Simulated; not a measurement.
# GaP/AlP: band offsets and transmission through a thin layer, part 6 of 6

Is the second crystal in GaP/AlP a barrier for electrons, for holes, or both? The lead is GaP zinc blende(001) and the layer set into it AlP zinc blende(001), on a common net of side 3.896 Å (+0.0 % and +0.0 % against typed lattice constants near PBE's). Layer spacings come from each crystal relaxed along the normal on that net, and the joins take bond lengths estimated from both crystals. The first steps treat the bulk crystals alone.

PBE DFT, plane waves, PAW files (the session's first sound run).

So far. Step 15 (Band offsets): The valence offset is -0.49 eV. Inside the windows the averaged potential varies by 6.0e-4 eV at most, within the program's limit of 0.03 eV. By hand: the valence edge lies +3.365 eV from the mean potential in the first crystal and +2.669 eV in the second, and the means differ by +0.210 eV across the join, so the offset is (+2.669) − (+3.365) + (+0.210) = -0.486 eV. Step 17 (Relaxation): The largest force component on a free atom ends at 0.0043 eV/Å.

**18. T(E) with relaxed joins, stack GaP 14 / AlP 16, barrier thickness 22.01 Å (continued)**

Level of this step: PBE DFT, plane waves, PAW files; ballistic transmission by layer matching, the first crystal as both leads.

One spin. Table of transmission, mean over the listed wavevectors by energy, zero at the highest filled level on the SCF mesh:

```
energy (eV)  transmission, mean over the listed wavevectors
    -1.5000                                            2.92
    -1.2600                                            2.90
    -1.0200                                            2.62
    -0.7800                                            2.91
    -0.4800                                            2.27
    -0.2400                                          0.0899
     0.0000                                          0.0132
     0.2400                                               0
     0.4800                                               0
     0.7200                                               0
     1.0200                                               0
     1.2600                                               0
     1.5000                                               0
     1.7400                                          7.5e-5
     1.9800                                           0.998
     2.2200                                            1.82
     2.5200                                            2.02
     2.7600                                            1.60
     3.0000                                           0.999
     3.2400                                           0.997
     3.4800                                           0.999
```

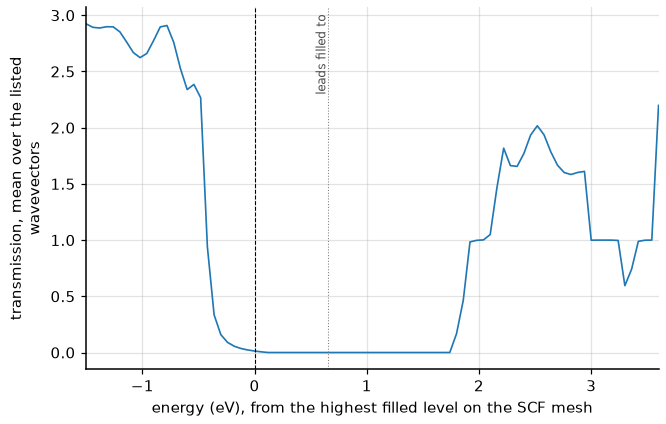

Transmission, mean over the listed wavevectors, plotted against energy.

At the listed wavevectors the lead's channels close after +0.06 eV and open again at +1.74 eV (grid energies). At +1.94 eV, 0.2 eV over the upper of these grid energies, the mean transmission is 0.99, and at -0.14 eV it is 0.042. In the worse lead the potential repeats within 0.5 meV, which the program lets pass.

**19. Band offsets on the relaxed joins**

This step: Band offsets by the line-up of averaged potentials, PBE DFT, plane waves, PAW files.

The spacings at the joins set the interface dipole, so the alignment is repeated on the relaxed stack.

Input file align.yaml:

```yaml
offset:
  left: { bulk: { run: GaP.run }, window: [6.193, 11.693], period: 2.7502 }
  right: { bulk: { run: AlP.run }, window: [26.825, 32.329], period: 2.7521 }
  interface: { run: relaxed.run, axis: 3 }
```

Started as:

```
$ dft align-bands align.yaml -- --threads 8 --pin off
```

Numbers of over 12 decimals in the logs are rounded to 6 here.

The program printed:

```text
valence offset -0.482 eV, conduction offset -0.426 eV (right less left)
[...]
line-up +0.2140 eV
```

Run time: 0.07 s. Hardware: 8 threads of Arm Neoverse V2, shared host.

This step gave:

| Item | Value |
| --- | --- |
| valence-band offset | -0.4824 eV |
| conduction-band offset | -0.4262 eV |
| line-up of the mean potentials | 0.2140 eV |
| climb of the potential across the left window | 2.38e-4 eV |
| climb of the potential across the right window | -0.002048 eV |

The valence offset is -0.48 eV. Inside the windows the averaged potential varies by 0.002 eV at most, within the program's limit of 0.03 eV. By hand: the valence edge lies +3.365 eV from the mean potential in the first crystal and +2.669 eV in the second, and the means differ by +0.214 eV across the join, so the offset is (+2.669) − (+3.365) + (+0.214) = -0.482 eV.

**20. The same cell, other settings**

This step: PBE DFT, plane waves, PAW files; ballistic transmission by layer matching, the first crystal as both leads; changed: output.transmission.kpoints = [[0, 0]], output.transmission.kmesh = [4, 4].

System of this step: GaP (14) / AlP (2). The cell holds 16 atoms: 8 P, 7 Ga and 1 Al. Cell: a = 3.896 Å, b = 3.896 Å, c = 22.004 Å, α = 90.0°, β = 90.0°, γ = 90.0°. Regions: 0: GaP, 14 atoms (7 P and 7 Ga); 1: AlP, 2 atoms (1 P and 1 Al). The structure's axis is c.

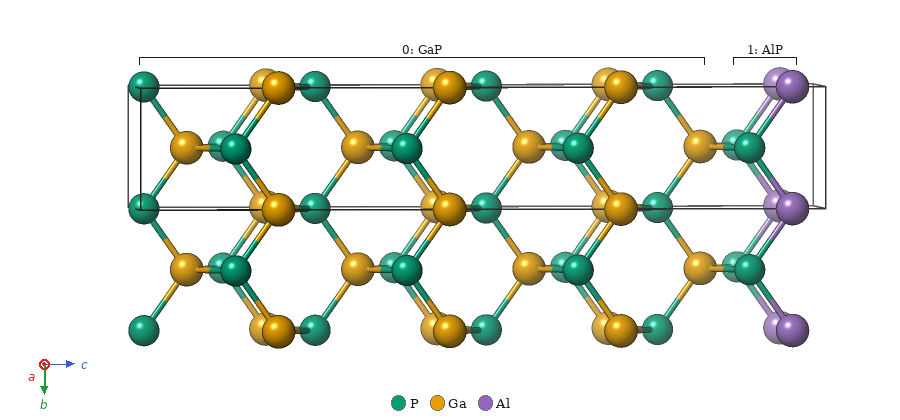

The cell of this step (phosphorus teal, gallium orange, aluminium purple). 1×2×1 cells are drawn. Some periodic images of atoms are drawn too.

The setting was drawn as a possible misstep, on purpose. Where the input is shown as a difference, that is against the step before, not the twin.

Input file input.yaml:

```yaml
crystal:
  lattice:
    - [3.8961583643, 0.0, 0.0]
    - [0.0, 3.8961583643, 0.0]
    - [0.0, 0.0, 22.0038221452]
  atoms:
    - { symbol: P, position: [0.5, 0.0, 0.0] }
    - { symbol: Ga, position: [0.5, 0.5, 0.0624948021] }
    - { symbol: P, position: [0.0, 0.5, 0.1249896043] }
    - { symbol: Ga, position: [0.0, 0.0, 0.1874844064] }
    - { symbol: P, position: [0.5, 0.0, 0.2499792085] }
    - { symbol: Ga, position: [0.5, 0.5, 0.3124740107] }
    - { symbol: P, position: [0.0, 0.5, 0.3749688128] }
    - { symbol: Ga, position: [0.0, 0.0, 0.4374636149] }
    - { symbol: P, position: [0.5, 0.0, 0.4999584171] }
    - { symbol: Ga, position: [0.5, 0.5, 0.5624532192] }
    - { symbol: P, position: [0.0, 0.5, 0.6249480213] }
    - { symbol: Ga, position: [0.0, 0.0, 0.6874428235] }
    - { symbol: P, position: [0.5, 0.0, 0.7499376256] }
    - { symbol: Ga, position: [0.5, 0.5, 0.8124324278] }
    - { symbol: P, position: [0.0, 0.5, 0.8753415573] }
    - { symbol: Al, position: [0.0, 0.0, 0.9378787683] }
kpoints:
  mp_grid: { grid: [6, 6, 1] }
scf:
  occupations: { method: fixed }
  max_iter: 120
hamiltonian:
  xc: pbe
output:
  eigenvalues: true
  transmission:
    leads: [[6, 8]]
    kpoints: [[0, 0]]
    e_range: [-1.5, 3.6]
    de: 0.06
    kmesh: [4, 4]
  write_potential: true
  write_density: true
  volumetric_format: npy
```

Started as:

```
$ dft run input.yaml --threads 8 --pin off --max-ram 20480MiB --backend cpu --events-out ev --progress --plain --runs-dir out
```

The program printed:

```text
Error: inconsistent input (output.transmission.kmesh, output.transmission.kpoints): both name the wavevectors across the current: give one
```

Wall time 0.04 s (8 threads); peak memory 0.075 GiB.

The program refused the input before any cycle.

The program's message: “Error: inconsistent input (output.transmission.kmesh, output.transmission.kpoints): both name the wavevectors across the current: give one”

The change that led to it: output.transmission.kpoints = [[0, 0]] and output.transmission.kmesh = [4, 4].

**21. Summary of results**

```
valence-band offset (barrier less lead)    : -0.486 eV
conduction-band offset (barrier less lead) : -0.430 eV
valence-band offset, relaxed joins         : -0.482 eV
conduction-band offset, relaxed joins      : -0.426 eV
```

What this shows: On joins as laid the valence offset is -0.49 eV and the conduction offset -0.43 eV. The gaps are staggered (type II): the layer blocks holes and collects electrons. Relaxing the joins leaves the cell's gap unchanged within 5 meV. The offsets join the lowest edges, whatever their valley, so carriers of one wavevector can meet a higher barrier. On relaxed joins the offsets are -0.48 and -0.43 eV, of the same type. A semilocal functional narrows gaps, and that error enters the offsets. The transmission is the mean over the listed wavevectors alone, without spin-orbit coupling.

[Logs are printed without paths, hosts, clocks, repeated set-up lines and the standing remarks that a program may print on its own settings, such as how far it seeks lower states.]

[Hosts, paths, dates, database ids (printed as entryN), source tags and the programs' standing remarks are cut or masked in the printed files.]
